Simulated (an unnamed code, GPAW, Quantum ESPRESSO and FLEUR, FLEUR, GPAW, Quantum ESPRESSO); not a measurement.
# FePt (Tetraferroplatinum) in 4 programs: moments and magnetic orders

Wanted: the spread between the unnamed code, GPAW, Quantum ESPRESSO and FLEUR for the moments and order energies of FePt (Tetraferroplatinum).

Method: PBE, collinear spins, no spin–orbit coupling, Fermi–Dirac smearing of 0.05 eV, in the unnamed code, GPAW, Quantum ESPRESSO and FLEUR.

## Step 1: Starting point

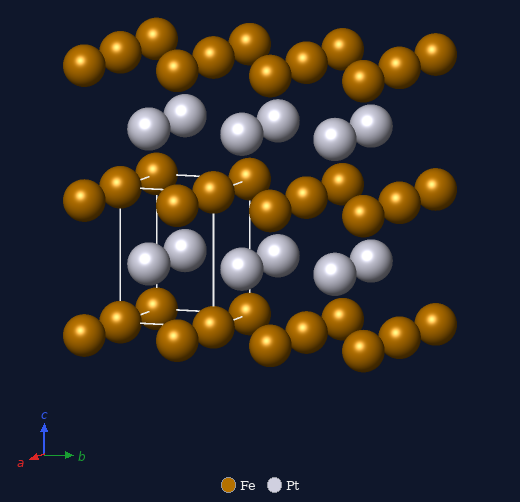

The cell as given, slightly off an axis (iron orange, platinum light grey). 2×3×2 cells are drawn. Some periodic images of atoms are drawn too.

## Step 2: unnamed code: the parallel start

Plane waves with its own PAW files (soft_1), which freeze the core. Its search for a lower state at the end was switched off for all its runs here.

input.yaml

```yaml
crystal:
  lattice:
    - [2.7235, 0.0, 0.0]
    - [0.0, 2.7235, 0.0]
    - [0.0, 0.0, 3.72]
  atoms:
    - { symbol: Fe, position: [0.0, 0.0, 0.0], spin: 2.8 }
    - { symbol: Pt, position: [0.5, 0.5, 0.5] }
magnetization:
  spin_polarized: true
kpoints:
  mp_grid: { grid: [12, 12, 12] }
hamiltonian:
  xc: pbe
  pseudopotentials: { kind: paw, paw: { folder: soft_1 } }
scf:
  occupations: { method: fermi_dirac, width: 0.05 }
  lower_state_search: "off"
checkpoint:
  write: ground.run
  compress: false
  write_wavefunctions: false
  write_every: 100000
```

The run is started by

```console
$ dft run input.yaml --threads 4 --pin off --max-ram 8192MiB --backend cpu --events-out ev --progress --plain --runs-dir out
```

Numbers of over 12 decimals in the logs are rounded to 6 here.

The program printed:

```text
Engine: dft, aarch64-unknown-linux-gnu
Pseudopotentials: kind: paw
Pseudopotential: Fe, paw, valence charge 16, recommended cutoff 420 eV (normal), soft_1/Fe.paw
Pseudopotential: Pt, paw, valence charge 18, recommended cutoff 420 eV (normal), soft_1/Pt.paw
Functional definition: PBE
  parameter kappa = 0.804
  parameter beta = 0.066725
  exchange = pbe_x(kappa = kappa, mu = beta*pi^2/3)
  correlation = pbe_c(beta = beta)
Crystal: 2 atoms, lattice volume = 27.593 Å³
Basis set: ecut = 420 eV, 545 PW (Γ)
Bands: 23, of which v1, the nominal top of the filled ones, is band 17 counted from 1 (16 counted from 0)
Symmetry: 16 space group operations
Space group: P4/mmm (ITA 123), of the structure as read, at distance tolerance 3.0e-5 Å
Magnetic group: BNS 123.339 (UNI 999), of the structure as read, at distance tolerance 3.0e-5 Å
k-points: 196 of 1728
Non-local potential: Fe, projectors of the file, l = 0: 3, l = 1: 2, l = 2: 3, l = 3: 1
Non-local potential: Pt, projectors of the file, l = 0: 3, l = 1: 2, l = 2: 2, l = 3: 1
PAW form: soft (Blöchl's): semilocal exchange-correlation on the pseudo side does not see the compensation charge
PAW one-centre angular grid: Fe, 590 points (default); XC on 64 Gauss nodes
PAW one-centre angular grid: Pt, 590 points (default); XC on 64 Gauss nodes
Initial density: superposition of atomic densities (chi_scale 0.1, normalization cell)
Starting moments: Σ|m| = 2.8 μB on 1 of 2 sites
Initial wavefunctions: pseudopotential atomic-orbital guess
Functional: x = pbe(κ = 0.804, μ = 0.219515), c = pbe(β = 0.066725)
[...]
SCF iter  11: F=—  HF=-17005.653248 eV  |F-HF|=—  |Δ(HF+E_count)|=   3.94e-6  Δρ=5.29e-5 (↑3.65e-5 ↓5.29e-5)  dr2=1.16e-6  dr2_m=3.09e-7  M=3.307 μB ∫|m|=3.474 μB  β_m=0.63  ethr=5.57e-8  ⟨swp⟩=1.7  Hψ=12059  notcnv=0  defer=243
SCF iter  12: F=—  HF=-17005.653248 eV  |F-HF|=—  |Δ(HF+E_count)|=   3.08e-7  Δρ=2.29e-5 (↑1.21e-5 ↓2.29e-5)  dr2=1.45e-7  dr2_m=5.34e-8  M=3.307 μB ∫|m|=3.474 μB  β_m=0.73  ethr=3.41e-9  ⟨swp⟩=1.2  Hψ=9096  notcnv=0  defer=243
SCF iter  13: F=-17005.653248 eV  HF=-17005.653248 eV  |F-HF|=4.46e-9  |Δ(HF+E_count)|=   5.00e-8  Δρ=4.79e-6 (↑2.81e-6 ↓4.79e-6)  dr2=7.87e-9  dr2_m=2.24e-9  M=3.306 μB ∫|m|=3.474 μB  ethr=2.94e-10  ⟨swp⟩=2.1  Hψ=17279  notcnv=0
SCF 1 converged in 13 iterations: F = -17005.653248 eV  dr2 = 7.87e-9
[...]
SCF converged after 13 iterations
Magnetization: 3.3065 μB (18.6532 up, 15.3468 down)
Absolute magnetization: 3.4746 μB (∫|ρ↑−ρ↓|, with the PAW one-centre terms)
Spin contamination: 0.0858 ħ² per cell (⟨S²⟩ above its minimum at these occupations)
Per-site moments (μB) at R_I (Å): [(2.969226, 1.104416), (0.397981, 1.104416)]
Free energy (F): -17005.653248 eV
Harris-Foulkes:  -17005.653248 eV  (|F-HF|=4.46e-9)
Internal energy: -17005.641176 eV  (E = F + TS)
E sigma→0 (E₀):  -17005.647212 eV
Entropy (-TS):   -0.012073 eV (-6.036 meV/atom)
Fermi energy:    20.510223 eV
--- Per-component energies (eV) ---
  E_band       = -369.179821
  E_kinetic    = 923.893535
  E_local      = -3659.531829  (includes V_loc(G=0)·N_el)
  E_nonlocal   = 495.538086
  E_hartree    = 1463.902016
  E_xc         = -342.477733
  E_vxc        = -412.843792  (∫ρ·V_xc dr)
  E_paw        = -10866.790906  (= ΣΔE_a)
  E_vpaw       = -644.037084  (= ΣTr[D̂ρ^β])
  E_aug_tail   = 0.000095  (compensation charges beyond the density's cutoff)
  E_ewald      = -5020.174440
  E_smearing   = -0.012073  (= −TS)
  E_closure    = 0.000000  (closes the sum)
  Σ components = -17005.653248   (vs F -17005.653248, Δ=0.00e0)
```

Wall time 4.9 s (4 threads of Arm Neoverse V1, shared host); peak memory 0.44 GiB.

Site moment by atom:

| atom | site moment (μB) |
| --- | --- |
| Fe1 | 2.97 |
| Pt2 | 0.40 |

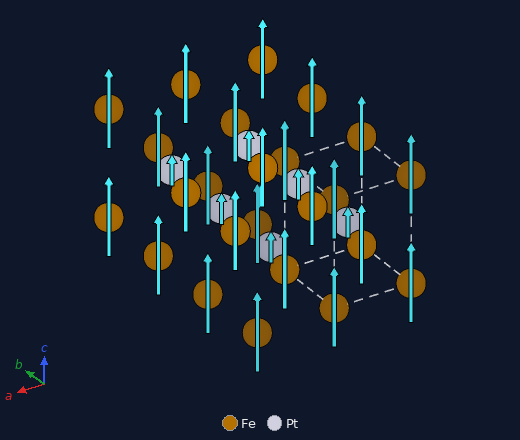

Site moment as arrows, the longest 2.97 μB. Up and down stand for the sign. Arrows give size and sign along the axis of quantisation, drawn up and down the page. Each arrow also spans its atom, so small moments look longer than they are. 2×3×1 cells are drawn. Some periodic images of atoms are drawn too.

The run ends ferromagnetic, with a net moment of 3.31 μB a cell.

## Step 3: Parallel start in GPAW

Plane waves with the program's own PAW setups, which fix its choice of frozen core and projectors.

order1.py

```python
import json
import numpy as np
from ase import Atoms
from ase.parallel import paropen, parprint
from gpaw import GPAW

atoms = Atoms(['Fe', 'Pt'],
    cell=[[2.7235, 0.0, 0.0],
         [0.0, 2.7235, 0.0],
         [0.0, 0.0, 3.72]],
    scaled_positions=[[0.0, 0.0, 0.0],
         [0.5, 0.5, 0.5]],
    pbc=True,
    magmoms=[2.8, 0.0])
atoms.calc = GPAW(mode={'name': 'pw', 'ecut': 550},
    xc='PBE',
    kpts={'size': (12, 12, 12), 'gamma': True},
    occupations={'name': 'fermi-dirac', 'width': 0.05},
    convergence={'density': 1e-05, 'energy': 1e-05},
    maxiter=200,
    symmetry={'tolerance': 1e-4},
    txt='order1.txt')
e = atoms.get_potential_energy(force_consistent=True)
res = {'free_energy': e, 'energy_sigma0': atoms.get_potential_energy(), 'fermi_energy': atoms.calc.get_fermi_level()}
res['moments'] = atoms.get_magnetic_moments().tolist()
res['total'] = atoms.get_magnetic_moment()
parprint('site moments (muB):', np.round(res['moments'], 3))
parprint(f"total moment: {res['total']:.3f} muB")
parprint(f'free energy: {e:.6f} eV')
atoms.calc.write('order1.gpw')
with paropen('results.json', 'w') as f:
    json.dump(res, f)
```

The run is started by

```console
$ OMP_NUM_THREADS=1 mpirun -n 4 gpaw python order1.py > order1.log
```

The program printed:

```text
site moments (muB): [2.91  0.384]
total moment: 3.307 muB
free energy: -15.909388 eV

--- order1.txt ---
Input parameters:
  mode=PW(ecut=550),
  convergence={'density': 1e-05, 'energy': 1e-05},
  kpts=MonkhorstPack(size=(12, 12, 12), gamma=True),
  maxiter=200,
  occupations=Occupations(name='fermi-dirac', width=0.05),
  symmetry=Symmetry(tolerance=0.0001),
  xc=XC(name='PBE')

Diagonalizing LCAO Hamiltonian
Converting LCAO to pw mode
   .------.
  /|      |
 * |      |
 | |      |
 | | Pt   |
 | .------.
 |/      /
 Fe-----*

Atoms  # Å, Bohr magnetons
|   | symbol |        x |        y |        z |    initial magnetic moments |
|---|--------|----------|----------|----------|-----------------------------|
| 0 |     Fe | 0.000000 | 0.000000 | 0.000000 | ( 0.0000,  0.0000,  2.8000) |
| 1 |     Pt | 1.361750 | 1.361750 | 1.860000 | ( 0.0000,  0.0000,  0.0000) |

Number of symmetries: 16

BZ-sampling:
  Number of BZ points: 1728
  Number of IBZ points: 196

  Monkhorst-Pack size: [12, 12, 12]
  Monkhorst-Pack shift: [0.041667, 0.041667, 0.041667]

Plane wave coefficients: 828
Cutoff: 550.0 eV

Spin-components: 2 (collinear spins)
Bands:           21
Projectors:      12
Spin-degeneracy: 1
Datatype:        complex128

Parallelization:
  kpt:    4
  domain: 1
  band:   1

Density:
  Valence electrons: 24.0
  Components: 2
  Grid points: [15 15 21]
  Charge: 0.0  # |e|

Potential:
  Grid points: [15 15 21]

[... setups left out ...]
Reference energy: -534994.817367  # eV

convergence criteria:
- Maximum integral of absolute [dens]ity change: 1e-05 electrons / valence electron
[...]
|iter:  12|  -15.903375c| -6.63 | -3.61 |  +3.3071|
|iter:  13|  -15.903376c| -7.66c| -4.26 |  +3.3072|
|iter:  14|  -15.903376c| -8.08c| -4.83 |  +3.3073|
|iter:  15|  -15.903376c| -8.67c| -5.42c|  +3.3073|

Converged in 15 steps
Energy contributions relative to reference atoms: (reference = -534994.817367)

Energy contributions:
  Kinetic:           5.142628
  Coulomb:          -5.553173
  Zero:             -0.452836
  External:          0.000000
  Xc:              -15.033983
  Entropy:          -0.012023
  Spinorbit:         0.000000
  ----------------------------
  Free energy:     -15.909388
  Extrapolated:    -15.903376

dipole moment: (-6.632407, -6.632407, -9.059135)  # |e|*Ang

Total magnetic moment: (0.000000, 0.000000, 3.307280)

Local magnetic moments
|        x |        y |        z |
|----------|----------|----------|
| 0.000000 | 0.000000 | 2.909846 |  # Fe   0
| 0.000000 | 0.000000 | 0.383997 |  # Pt   1

Fermi level: 10.966
Eigenvalues  # (at kpt = [-0.000, -0.000, -0.000])
| band index |      eig [eV] | occ [0-1] |      eig [eV] | occ [0-1] |
|------------|---------------|-----------|---------------|-----------|
|          0 |       -42.013 |     1.000 |       -41.698 |     1.000 |
|        ... |               |           |               |           |
|          4 |         4.616 |     1.000 |         5.196 |     1.000 |
|          5 |         4.816 |     1.000 |         5.216 |     1.000 |
|          6 |         7.517 |     1.000 |         8.598 |     1.000 |
|          7 |         7.517 |     1.000 |         8.598 |     1.000 |
[...]
|         17 |        22.658 |     0.000 |        22.963 |     0.000 |
|         18 |        29.680 |     0.000 |        30.383 |     0.000 |
|         19 |        30.447 |     0.000 |        31.032 |     0.000 |
|         20 |        32.864 |     0.000 |        32.958 |     0.000 |

No gap
No difference between direct/indirect transitions
```

The run ends ferromagnetic, with a net moment of 3.31 μB a cell, as in the unnamed code.

## Step 4: Quantum ESPRESSO: the parallel start

Plane waves with published pseudopotentials, named in the input.

pw.in

```
&CONTROL
  calculation = 'scf'
  prefix = 'pwscf'
  outdir = './tmp'
  pseudo_dir = './pseudo'
  disk_io = 'nowf'
/
&SYSTEM
  ibrav = 0
  celldm(1) = 8
  nat = 2
  ntyp = 2
  ecutwfc = 40
  ecutrho = 280
  nbnd = 24
  occupations = 'smearing'
  smearing = 'fd'
  degauss = 0.00367493
  nspin = 2
  starting_magnetization(1) = 0.175
  starting_magnetization(2) = 0
/
&ELECTRONS
  conv_thr = 4d-09
  electron_maxstep = 150
  mixing_beta = 0.3
/
ATOMIC_SPECIES
Fe     55.8450 fe_pbe_v1.5.uspp.F.UPF
Pt    195.0840 pt_pbe_v1.4.uspp.F.UPF
CELL_PARAMETERS alat
   0.6433336375523    0.0000000000000    0.0000000000000
   0.0000000000000    0.6433336375523    0.0000000000000
   0.0000000000000    0.0000000000000    0.8787226479510
ATOMIC_POSITIONS crystal
Fe      0.0000000000    0.0000000000    0.0000000000
Pt      0.5000000000    0.5000000000    0.5000000000
K_POINTS automatic
12 12 12 0 0 0
```

The run is started by

```console
$ OMP_NUM_THREADS=1 mpirun -n 4 pw.x -nk 4 -in pw.in > pw.out
```

The program printed:

```text
Program PWSCF v.7.5 starts
     [... lines left out ...]
     number of atoms/cell      =            2
     [... lines left out ...]
     number of electrons       =        32.00
     number of Kohn-Sham states=           24
     kinetic-energy cutoff     =      40.0000  Ry
     charge density cutoff     =     280.0000  Ry
     scf convergence threshold =      4.0E-09
     [... lines left out ...]
     16 Sym. Ops., with inversion, found
     [... lines left out ...]
     number of k points=   196  Fermi-Dirac smearing, width (Ry)=  0.0037
     [... lines left out ...]
     iteration # 14     ecut=    40.00 Ry     beta= 0.30
     [... lines left out ...]
     Magnetic moment per site  (integrated on atomic sphere of radius R)
     atom   1 (R=0.261)  charge= 14.7166  magn=  3.0056
     atom   2 (R=0.261)  charge= 13.8026  magn=  0.3989
     [... lines left out ...]
     the Fermi energy is    20.0055 ev
!    total energy              =    -461.07795065 Ry
     estimated scf accuracy    <          2.3E-09 Ry
     smearing contrib. (-TS)   =      -0.00089244 Ry
     [... lines left out ...]
     total magnetization       =     3.34 Bohr mag/cell
     absolute magnetization    =     3.52 Bohr mag/cell
     convergence has been achieved in  14 iterations
   JOB DONE.
```

Hardware: 4 MPI ranks of AMD EPYC 9R45 (Zen 5), shared host.

The run ends ferromagnetic, with a net moment of 3.34 μB a cell, +0.033 μB from the unnamed code.

[end of part 1 of 2]

[Logs and program files are shortened in this print: banners, set-up blocks, solver, clock and traceback lines can be left out without a mark of their own.]

[Logs are printed without paths, hosts, clocks, repeated set-up lines and the standing remarks that a program may print on its own settings, such as how far it seeks lower states.]

[Hosts, paths, dates, database ids (printed as entryN), source tags and the programs' standing remarks are cut or masked in the printed files.]

[Where a cell is said to come from a database of computed structures, the database is the Materials Project.]
